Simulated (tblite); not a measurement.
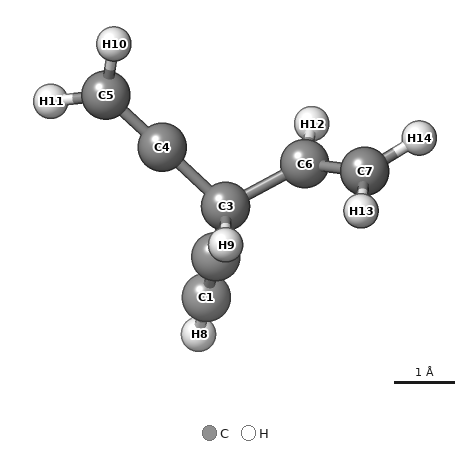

*The structure as given in the input (ball-and-stick view, seen at a tilt; atoms are numbered from 1 in the order of the input).*

Geometry relaxation of C₇H₇ (part 1 of 2)

The run: geometry relaxation of C₇H₇, multiplicity 2. Method and program: GFN2-xTB geometry optimisation, gas phase (tblite 0.8.0).

It belongs to a series of runs on one base structure; here: H added to sp C.

Input file:
```
{"job": {"kind": "relax", "xc": "GFN2-xTB", "basis": "xTB"}, "charge": 0, "multiplicity": 2}
C     -0.457100     2.783500    -0.533600
C     -0.303000     1.637200    -0.249900
C     -0.083100     0.215100     0.129000
C      1.317900    -0.189800    -0.007200
C      2.561200    -0.563700    -0.099300
C     -0.935400    -0.649300    -0.782400
C     -1.909000    -1.465200    -0.372700
H     -0.606900     3.813300    -0.790000
H     -0.398900     0.076800     1.169800
H      2.823900    -1.613000    -0.150000
H      3.348500     0.177400    -0.165300
H     -0.714700    -0.596200    -1.843300
H     -2.177700    -1.563300     0.689900
H     -2.466200    -2.063400    -1.086700
```

The first line tells a small driver script what to run in tblite; the rest is the geometry in Å.

Hardware: 1 CPU thread, shared host.

Run as:
```bash
OMP_NUM_THREADS=1 python <driver script> task.json out
```

The program's output:
```
step      E/eV     max force
  0    -498.27953    1.587
  1    -498.27205    3.626
  2    -498.33482    0.790
  3    -498.34122    0.844
  4    -498.35165    0.266
  5    -498.35671    0.251
  6    -498.35812    0.219
  7    -498.35915    0.093
  8    -498.36011    0.106
  9    -498.36091    0.112
 10    -498.36161    0.074
 11    -498.36232    0.072
 12    -498.36301    0.091
 13    -498.36368    0.092
 14    -498.36433    0.063
 15    -498.36497    0.077
 16    -498.36563    0.068
 17    -498.36637    0.084
 18    -498.36722    0.092
 19    -498.36805    0.087
 20    -498.36884    0.099
 21    -498.36989    0.102
 22    -498.37153    0.189
 23    -498.37388    0.235
 24    -498.37684    0.180
 25    -498.37988    0.155
 26    -498.38284    0.150
 27    -498.38632    0.197
 28    -498.39066    0.209
 29    -498.39295    0.290
 30    -498.39435    0.215
 31    -498.39905    0.115
 32    -498.40066    0.085
 33    -498.40356    0.110
 34    -498.40516    0.136
 35    -498.40924    0.200
 36    -498.41359    0.233
 37    -498.42124    0.257
 38    -498.43080    0.280
 39    -498.44416    0.364
 40    -498.45449    0.446
 41    -498.44533    1.291
 42    -498.46820    0.359
 43    -498.47354    0.206
 44    -498.48225    0.357
 45    -498.48519    0.365
 46    -498.48842    0.223
 47    -498.49134    0.135
 48    -498.49348    0.120
 49    -498.49446    0.160
 50    -498.49487    0.089
 51    -498.49526    0.054
 52    -498.49556    0.043
 53    -498.49586    0.058
 54    -498.49626    0.067
 55    -498.49663    0.060
 56    -498.49693    0.039
 57    -498.49721    0.046
 58    -498.49751    0.052
 59    -498.49789    0.053
 60    -498.49843    0.060
 61    -498.49905    0.065
 62    -498.49960    0.060
 63    -498.50001    0.049
 64    -498.50032    0.043
 65    -498.50061    0.040
 66    -498.50094    0.045
 67    -498.50130    0.050
 68    -498.50171    0.060
 69    -498.50224    0.062
 70    -498.50279    0.046
 71    -498.50316    0.046
 72    -498.50336    0.034
 73    -498.50346    0.026
 74    -498.50357    0.028
 75    -498.50370    0.026
 76    -498.50381    0.028
 77    -498.50389    0.028
 78    -498.50397    0.031
 79    -498.50409    0.033
 80    -498.50429    0.031
 81    -498.50445    0.035
 82    -498.50459    0.033
 83    -498.50476    0.033
 84    -498.50508    0.050
 85    -498.50570    0.067
 86    -498.50661    0.082
 87    -498.50745    0.062
 88    -498.50803    0.079
 89    -498.50807    0.080
 90    -498.50832    0.036
 91    -498.50836    0.020
 92    -498.50840    0.017
 93    -498.50848    0.011
 94    -498.50849    0.012
 95    -498.50852    0.012
 96    -498.50853    0.010
```

Trajectory as extended XYZ (Å, eV, eV/Å), 34 of the 97 frames kept, from step=0 to step=96:
```
14
Properties=species:S:1:pos:R:3:forces:R:3 step=0 energy=-498.27953
C    -0.4571    2.7835   -0.5336   -0.1770   1.3210  -0.3490
C    -0.3030    1.6372   -0.2499    0.2990  -1.1890   0.4450
C    -0.0831    0.2151    0.1290    0.3170   0.1430  -0.5090
C     1.3179   -0.1898   -0.0072    0.1710   0.0140   0.0870
C     2.5612   -0.5637   -0.0993   -1.5090   0.4900   0.0010
C    -0.9354   -0.6493   -0.7824   -0.6470  -0.5960   0.1300
C    -1.9090   -1.4652   -0.3727    0.4530   0.4110   0.2720
H    -0.6069    3.8133   -0.7900    0.1110  -0.7610   0.1640
H    -0.3989    0.0768    1.1698    0.0300   0.0560   0.0210
H     2.8239   -1.6130   -0.1500    0.2960  -0.0310  -0.0160
H     3.3485    0.1774   -0.1653    0.2900  -0.1560   0.0190
H    -0.7147   -0.5962   -1.8433    0.1110   0.1250   0.1470
H    -2.1777   -1.5633    0.6899    0.1360   0.0360  -0.7050
H    -2.4662   -2.0634   -1.0867    0.1190   0.1370   0.2920
14
Properties=species:S:1:pos:R:3:forces:R:3 step=3 energy=-498.34122
C    -0.4567    2.7840   -0.5346    0.0280  -0.1100   0.0060
C    -0.2968    1.6319   -0.2442    0.0860  -0.0830   0.0700
C    -0.0789    0.2154    0.1172   -0.3340   0.0830   0.0070
C     1.3010   -0.1822   -0.0033    0.7230  -0.1620  -0.0550
C     2.5380   -0.5557   -0.1023   -0.8040   0.2560  -0.0190
C    -0.9401   -0.6550   -0.7838   -0.3070  -0.2400   0.1560
C    -1.9067   -1.4635   -0.3665    0.4300   0.3390  -0.1750
H    -0.6045    3.7965   -0.7867    0.0290  -0.1650   0.0290
H    -0.3960    0.0795    1.1661    0.0350   0.0570  -0.1140
H     2.8323   -1.6073   -0.1503    0.0660   0.1750  -0.0020
H     3.3542    0.1676   -0.1639    0.0070  -0.1850   0.0370
H    -0.7116   -0.5924   -1.8371    0.0800   0.0660  -0.0430
H    -2.1740   -1.5621    0.6717   -0.0090   0.0020   0.0240
H    -2.4610   -2.0573   -1.0741   -0.0300  -0.0320   0.0790
14
Properties=species:S:1:pos:R:3:forces:R:3 step=6 energy=-498.35812
C    -0.4544    2.7744   -0.5340    0.0140  -0.0160  -0.0130
C    -0.2900    1.6261   -0.2392    0.0000  -0.0320   0.0110
C    -0.0902    0.2160    0.1141    0.0700  -0.0410   0.0340
C     1.2977   -0.1766   -0.0029   -0.1950   0.1000  -0.0110
C     2.5192   -0.5486   -0.1075    0.1680  -0.0360  -0.0410
C    -0.9407   -0.6544   -0.7851   -0.0630  -0.0140  -0.0210
C    -1.8995   -1.4589   -0.3681    0.0390   0.0260  -0.0210
H    -0.6020    3.7833   -0.7844    0.0210  -0.0190  -0.0040
H    -0.3939    0.0836    1.1598   -0.0690  -0.0030   0.0730
H     2.8373   -1.5928   -0.1505   -0.0340   0.0230  -0.0160
H     3.3545    0.1523   -0.1609   -0.0040  -0.0100   0.0220
H    -0.7059   -0.5872   -1.8363    0.0610   0.0470  -0.0750
H    -2.1725   -1.5607    0.6680    0.0220   0.0350   0.0730
H    -2.4603   -2.0570   -1.0648   -0.0310  -0.0600  -0.0100
14
Properties=species:S:1:pos:R:3:forces:R:3 step=9 energy=-498.36091
C    -0.4519    2.7694   -0.5352    0.0130  -0.0130  -0.0070
C    -0.2890    1.6219   -0.2368   -0.0260   0.0050   0.0130
C    -0.0915    0.2125    0.1177   -0.0640  -0.0050   0.0080
C     1.2949   -0.1698   -0.0051    0.1110  -0.0050   0.0100
C     2.5181   -0.5463   -0.1118   -0.0680   0.0280   0.0110
C    -0.9431   -0.6525   -0.7903   -0.0010  -0.0230   0.0050
C    -1.8986   -1.4591   -0.3687   -0.0090  -0.0040  -0.0180
H    -0.5988    3.7782   -0.7845    0.0220  -0.0010  -0.0130
H    -0.4009    0.0839    1.1651   -0.0250  -0.0290  -0.0120
H     2.8344   -1.5886   -0.1529   -0.0370  -0.0500  -0.0330
H     3.3551    0.1492   -0.1577    0.0250   0.0500   0.0060
H    -0.6985   -0.5807   -1.8421    0.0000   0.0190   0.0340
H    -2.1684   -1.5558    0.6723    0.0490   0.0370  -0.0460
H    -2.4625   -2.0626   -1.0619    0.0080  -0.0090   0.0420
14
Properties=species:S:1:pos:R:3:forces:R:3 step=12 energy=-498.36301
C    -0.4478    2.7637   -0.5378    0.0020   0.0150  -0.0040
C    -0.2923    1.6174   -0.2320   -0.0330  -0.0040   0.0170
C    -0.0974    0.2077    0.1220    0.0350   0.0150  -0.0200
C     1.2967   -0.1598   -0.0041   -0.0590   0.0390   0.0570
C     2.5166   -0.5428   -0.1149    0.0320  -0.0120   0.0210
C    -0.9441   -0.6531   -0.7945    0.0540   0.0020   0.0210
C    -1.8985   -1.4596   -0.3718    0.0240   0.0110  -0.0070
H    -0.5919    3.7729   -0.7869    0.0240   0.0000  -0.0170
H    -0.4119    0.0791    1.1687    0.0140  -0.0480  -0.0500
H     2.8252   -1.5902   -0.1609   -0.0320   0.0320  -0.0390
H     3.3580    0.1521   -0.1535   -0.0320  -0.0270   0.0000
H    -0.6913   -0.5717   -1.8435   -0.0280  -0.0140   0.0250
H    -2.1574   -1.5454    0.6716    0.0080   0.0020  -0.0030
H    -2.4646   -2.0707   -1.0541   -0.0100  -0.0110   0.0000
14
Properties=species:S:1:pos:R:3:forces:R:3 step=15 energy=-498.36497
C    -0.4435    2.7602   -0.5404   -0.0020   0.0100   0.0030
C    -0.3012    1.6147   -0.2254   -0.0110   0.0240  -0.0030
C    -0.0997    0.2061    0.1237    0.0140   0.0060   0.0200
C     1.2973   -0.1463    0.0053    0.0110   0.0370   0.0150
C     2.5137   -0.5395   -0.1137   -0.0250   0.0020   0.0060
C    -0.9382   -0.6551   -0.7956   -0.0100  -0.0110  -0.0290
C    -1.8950   -1.4590   -0.3753    0.0150  -0.0170   0.0360
H    -0.5815    3.7689   -0.7923    0.0140   0.0210  -0.0200
H    -0.4198    0.0666    1.1649    0.0030  -0.0280   0.0330
H     2.8115   -1.5886   -0.1749   -0.0100   0.0190  -0.0290
H     3.3568    0.1519   -0.1496   -0.0060  -0.0350   0.0110
H    -0.6888   -0.5660   -1.8418    0.0100  -0.0270  -0.0710
H    -2.1459   -1.5357    0.6695   -0.0270  -0.0320   0.0480
H    -2.4666   -2.0784   -1.0462    0.0240   0.0300  -0.0210
14
Properties=species:S:1:pos:R:3:forces:R:3 step=17 energy=-498.36637
C    -0.4406    2.7592   -0.5422   -0.0040   0.0070   0.0060
C    -0.3090    1.6143   -0.2205    0.0090   0.0190   0.0000
C    -0.1003    0.2056    0.1263   -0.0830  -0.0090   0.0090
C     1.2981   -0.1324    0.0143    0.0600   0.0390  -0.0200
C     2.5098   -0.5371   -0.1121   -0.0500   0.0130  -0.0120
C    -0.9336   -0.6571   -0.7986   -0.0350  -0.0100  -0.0210
C    -1.8906   -1.4600   -0.3747    0.0080  -0.0160   0.0270
H    -0.5723    3.7678   -0.7983    0.0060   0.0190  -0.0150
H    -0.4249    0.0544    1.1641   -0.0030   0.0050   0.0450
H     2.8002   -1.5852   -0.1884   -0.0040  -0.0450  -0.0220
H     3.3551    0.1479   -0.1456    0.0510   0.0040   0.0230
H    -0.6865   -0.5648   -1.8463    0.0110  -0.0390  -0.0220
H    -2.1400   -1.5318    0.6723   -0.0150  -0.0380   0.0010
H    -2.4660   -2.0813   -1.0424    0.0480   0.0520   0.0010
14
Properties=species:S:1:pos:R:3:forces:R:3 step=20 energy=-498.36884
C    -0.4359    2.7586   -0.5445   -0.0070   0.0000   0.0070
C    -0.3222    1.6149   -0.2105    0.0030  -0.0110   0.0080
C    -0.1095    0.2037    0.1317    0.0150   0.0140  -0.0080
C     1.3008   -0.0975    0.0281   -0.0020   0.0590  -0.0480
C     2.5004   -0.5320   -0.1121    0.0270   0.0000  -0.0360
C    -0.9287   -0.6607   -0.8055    0.0030   0.0260   0.0590
C    -1.8811   -1.4633   -0.3705   -0.0100   0.0050  -0.0240
H    -0.5540    3.7671   -0.8113    0.0000  -0.0170   0.0050
H    -0.4351    0.0333    1.1680   -0.0080   0.0560  -0.0200
H     2.7772   -1.5833   -0.2168   -0.0510  -0.0130  -0.0090
H     3.3583    0.1389   -0.1340    0.0290  -0.0240   0.0390
H    -0.6811   -0.5689   -1.8557   -0.0100  -0.0430   0.0890
H    -2.1308   -1.5302    0.6775    0.0100  -0.0320  -0.0360
H    -2.4590   -2.0810   -1.0362    0.0010  -0.0200  -0.0260
14
Properties=species:S:1:pos:R:3:forces:R:3 step=23 energy=-498.37388
C    -0.4334    2.7602   -0.5441   -0.0040  -0.0010  -0.0070
C    -0.3373    1.6183   -0.1982   -0.0310   0.0020  -0.0270
C    -0.1194    0.2068    0.1369    0.2270   0.0560   0.0220
C     1.3095   -0.0373    0.0324   -0.0060  -0.0010  -0.0100
C     2.4894   -0.5252   -0.1204    0.0390   0.0080   0.0040
C    -0.9245   -0.6613   -0.8006    0.0460  -0.0320   0.0500
C    -1.8710   -1.4686   -0.3665   -0.0510  -0.0180  -0.0210
H    -0.5324    3.7662   -0.8276   -0.0180  -0.0150   0.0300
H    -0.4455    0.0222    1.1711    0.0360   0.0730  -0.0350
H     2.7364   -1.5857   -0.2556   -0.1220   0.1170  -0.0080
H     3.3721    0.1182   -0.1084   -0.0680  -0.1120   0.0150
H    -0.6773   -0.5915   -1.8498    0.0340   0.0540   0.0110
H    -2.1229   -1.5446    0.6775   -0.0200  -0.0110   0.0520
H    -2.4444   -2.0780   -1.0385   -0.0640  -0.1190  -0.0770
14
Properties=species:S:1:pos:R:3:forces:R:3 step=26 energy=-498.38284
C    -0.4319    2.7621   -0.5443   -0.0010  -0.0040  -0.0200
C    -0.3560    1.6218   -0.1894   -0.0010   0.0270  -0.0830
C    -0.1109    0.2164    0.1429   -0.0890  -0.0350  -0.0280
C     1.3239    0.0285    0.0340    0.0580  -0.0570   0.0780
C     2.4786   -0.5156   -0.1296   -0.0670   0.0210   0.0540
C    -0.9141   -0.6671   -0.7866    0.0130  -0.0970  -0.0430
C    -1.8666   -1.4768   -0.3657    0.0090  -0.0350   0.0180
H    -0.5131    3.7642   -0.8404   -0.0570   0.0530   0.0300
H    -0.4485    0.0248    1.1701    0.1240   0.0580   0.0610
H     2.6738   -1.5774   -0.2995   -0.0960  -0.0080  -0.0440
H     3.3842    0.0813   -0.0772    0.0530  -0.0270  -0.0190
H    -0.6683   -0.6101   -1.8359    0.0730   0.1100  -0.0420
H    -2.1179   -1.5644    0.6793   -0.0540   0.0000  -0.0090
H    -2.4338   -2.0881   -1.0494    0.0360  -0.0060   0.0460
14
Properties=species:S:1:pos:R:3:forces:R:3 step=29 energy=-498.39295
C    -0.4312    2.7655   -0.5510   -0.0280   0.1540  -0.0680
C    -0.3759    1.6244   -0.1996    0.0450  -0.2070  -0.0500
C    -0.1045    0.2239    0.1424   -0.2130  -0.0330   0.0320
C     1.3368    0.0861    0.0564   -0.2180   0.1760   0.0740
C     2.4606   -0.5026   -0.1276    0.1660  -0.1350  -0.0300
C    -0.8936   -0.6917   -0.7780   -0.0250   0.1350  -0.0190
C    -1.8594   -1.4929   -0.3635    0.1310   0.0020  -0.0190
H    -0.5073    3.7691   -0.8438   -0.0720   0.0460   0.0270
H    -0.4203    0.0444    1.1770   -0.0100   0.0150   0.0860
H     2.5809   -1.5570   -0.3557   -0.0060  -0.2690  -0.0910
H     3.4003    0.0242   -0.0486    0.1280   0.0850   0.0180
H    -0.6414   -0.6013   -1.8278   -0.0010  -0.0540   0.0710
H    -2.1258   -1.5844    0.6810    0.0230   0.0340  -0.1140
H    -2.4199   -2.1082   -1.0531    0.0810   0.0510   0.0840
14
Properties=species:S:1:pos:R:3:forces:R:3 step=32 energy=-498.40066
C    -0.4327    2.7681   -0.5533   -0.0270   0.0090  -0.0220
C    -0.3785    1.6238   -0.2066    0.0150  -0.0110  -0.0530
C    -0.1103    0.2252    0.1449    0.0240   0.0400   0.0500
C     1.3384    0.0995    0.0613   -0.0190  -0.0050   0.0320
C     2.4594   -0.5042   -0.1284   -0.0240  -0.0470  -0.0060
C    -0.8923   -0.6895   -0.7759    0.0120   0.0820   0.0170
C    -1.8522   -1.4965   -0.3633    0.0690   0.0070  -0.0130
H    -0.5100    3.7735   -0.8435   -0.0650   0.0010   0.0290
H    -0.4166    0.0496    1.1842   -0.0450   0.0210   0.0220
H     2.5611   -1.5636   -0.3703    0.0010  -0.0670  -0.0460
H     3.4077    0.0161   -0.0419   -0.0290  -0.0320  -0.0040
H    -0.6365   -0.6054   -1.8233    0.0170  -0.0230   0.0090
H    -2.1266   -1.5886    0.6764    0.0270   0.0390  -0.0220
H    -2.4117   -2.1085   -1.0522    0.0450  -0.0130   0.0080
14
Properties=species:S:1:pos:R:3:forces:R:3 step=35 energy=-498.40924
C    -0.4450    2.7749   -0.5637   -0.0420   0.0420  -0.0030
C    -0.3805    1.6257   -0.2381    0.0110   0.0510   0.1380
C    -0.1049    0.2425    0.1559    0.0130   0.0190  -0.0380
C     1.3453    0.1225    0.0816    0.1630  -0.1160   0.0050
C     2.4451   -0.5176   -0.1304   -0.0890  -0.0310  -0.0200
C    -0.8780   -0.6804   -0.7630    0.0430  -0.0990  -0.0130
C    -1.8275   -1.5058   -0.3648   -0.0530   0.0410   0.0320
H    -0.5397    3.7840   -0.8312   -0.0580   0.0240  -0.0420
H    -0.4044    0.0850    1.2015   -0.1150   0.0400  -0.0550
H     2.5000   -1.5742   -0.4150    0.0250   0.0650  -0.0060
H     3.4124   -0.0324   -0.0269   -0.1080  -0.1010  -0.0160
H    -0.6121   -0.6083   -1.8081    0.0500   0.0230  -0.0140
H    -2.1296   -1.5949    0.6654    0.0620   0.0380   0.0770
H    -2.3818   -2.1215   -1.0550    0.0970   0.0040  -0.0440
14
Properties=species:S:1:pos:R:3:forces:R:3 step=38 energy=-498.43080
C    -0.4768    2.7873   -0.5896   -0.0610   0.0950   0.0570
C    -0.3885    1.6423   -0.2583    0.0540   0.0820   0.2410
C    -0.0907    0.2818    0.1790   -0.1760  -0.1130  -0.1230
C     1.3645    0.1624    0.1494   -0.0650  -0.2670  -0.0530
C     2.3922   -0.5616   -0.1395    0.0530   0.0800  -0.0200
C    -0.8258   -0.6712   -0.7491    0.0460  -0.0930  -0.0270
C    -1.7702   -1.5083   -0.3617   -0.0660   0.0490   0.0430
H    -0.6043    3.7995   -0.8243   -0.0570   0.0590  -0.1350
H    -0.4336    0.1365    1.2152   -0.0540   0.0700  -0.1120
H     2.3857   -1.5811   -0.5306   -0.1170   0.0040  -0.0100
H     3.3847   -0.1598    0.0000    0.1520  -0.0410   0.0260
H    -0.5461   -0.6035   -1.7926    0.0930   0.0090   0.0570
H    -2.0976   -1.5722    0.6642    0.0690  -0.0200   0.0300
H    -2.2941   -2.1525   -1.0539    0.1270   0.0850   0.0280
14
Properties=species:S:1:pos:R:3:forces:R:3 step=41 energy=-498.44533
C    -0.5565    2.8274   -0.6080    0.0200  -0.2610   0.2300
C    -0.3563    1.7003   -0.2499   -0.0200   0.3680  -0.1900
C    -0.0819    0.3362    0.1899    0.1860   0.0650   0.1020
C     1.3735    0.1102    0.2134   -1.0760   0.6710   0.2440
C     2.3315   -0.6432   -0.1656    0.6670  -0.2700  -0.0840
C    -0.7519   -0.6590   -0.7246   -0.1110   0.2790  -0.0720
C    -1.7031   -1.4907   -0.3472    0.1650  -0.0880  -0.0380
H    -0.7599    3.8353   -0.8224    0.0220  -0.0740  -0.1180
H    -0.4944    0.2643    1.2055    0.0760  -0.1850   0.0360
H     2.2606   -1.5994   -0.6559   -0.2070  -0.4330  -0.2800
H     3.3500   -0.3617    0.0228    0.3780   0.0920   0.1210
H    -0.4342   -0.6055   -1.7561    0.0830  -0.0470  -0.0070
H    -2.0492   -1.5455    0.6724   -0.0380  -0.0410  -0.0620
H    -2.1289   -2.1693   -1.0662   -0.1440  -0.0760   0.1180
14
Properties=species:S:1:pos:R:3:forces:R:3 step=44 energy=-498.48225
C    -0.5549    2.8299   -0.5991   -0.0300   0.0660   0.0650
C    -0.3679    1.7036   -0.2438    0.0330   0.0210   0.0050
C    -0.0874    0.3418    0.1968    0.0150   0.0500   0.0280
C     1.3624    0.1351    0.2223    0.2860  -0.1920  -0.0940
C     2.3333   -0.6326   -0.1629   -0.2550  -0.0160   0.0120
C    -0.7525   -0.6459   -0.7324   -0.0410   0.0500  -0.0070
C    -1.6817   -1.4991   -0.3477    0.0040  -0.0190  -0.0370
H    -0.7425    3.8311   -0.8477   -0.0070  -0.0050  -0.0940
H    -0.4962    0.2381    1.2116    0.0390  -0.0790   0.0040
H     2.2029   -1.5894   -0.6930    0.0260   0.2400   0.0950
H     3.3664   -0.3792    0.0413   -0.0710  -0.0480   0.0070
H    -0.4130   -0.6055   -1.7575    0.0220   0.0030  -0.0070
H    -2.0383   -1.5465    0.6682    0.0120  -0.0080   0.0020
H    -2.1312   -2.1819   -1.0480   -0.0310  -0.0610   0.0200
14
Properties=species:S:1:pos:R:3:forces:R:3 step=47 energy=-498.49134
C    -0.5768    2.8451   -0.5902    0.0030   0.0030   0.0230
C    -0.3621    1.7252   -0.2290    0.0330  -0.0010  -0.0290
C    -0.0852    0.3611    0.2043   -0.0110  -0.0490  -0.0120
C     1.3611    0.1238    0.2457    0.0320   0.0750   0.0070
C     2.3089   -0.6528   -0.1646    0.0400  -0.0160  -0.0040
C    -0.7345   -0.6300   -0.7369   -0.0330  -0.0030   0.0170
C    -1.6505   -1.4969   -0.3466   -0.0290  -0.0040  -0.0230
H    -0.7714    3.8348   -0.8765   -0.0090   0.0050  -0.0380
H    -0.5154    0.2354    1.2064    0.0630  -0.0130   0.0570
H     2.1521   -1.5692   -0.7410    0.0200   0.0350  -0.0050
H     3.3508   -0.4448    0.0548   -0.1260  -0.0430   0.0200
H    -0.3715   -0.6010   -1.7556   -0.0430   0.0220   0.0300
H    -2.0120   -1.5321    0.6708    0.0310  -0.0020  -0.0680
H    -2.0943   -2.1992   -1.0335    0.0270  -0.0090   0.0260
```

Timing: the GFN2-xTB geometry optimisation behind this (14 atoms in its input) needed 0.49 s (wall time) on one thread of Arm Neoverse V1, with a peak memory of 0.18 GiB. The machine was shared, so the time is rough.
